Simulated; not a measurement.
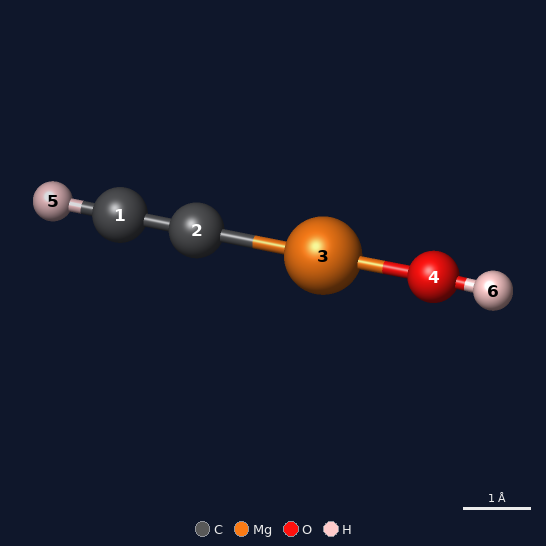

Atoms carry their numbers in the input. Computed geometry: PBE0-D4/def2-TZVP optimisation. No frequency run is at hand to confirm it as a minimum.

Give these bond angles: C2–C1–H5, C1–C2–Mg3, C2–Mg3–O4, Mg3–O4–H6.

```tsv
angle	degrees
C2–C1–H5	180.0
C1–C2–Mg3	179.8
C2–Mg3–O4	179.6
Mg3–O4–H6	177.5
```

Cost: the PBE0-D4/def2-TZVP run behind this (6 atoms in its input) took 17 s of wall time on 2 threads of Arm Neoverse N1. The host was shared, and the program was a development build.
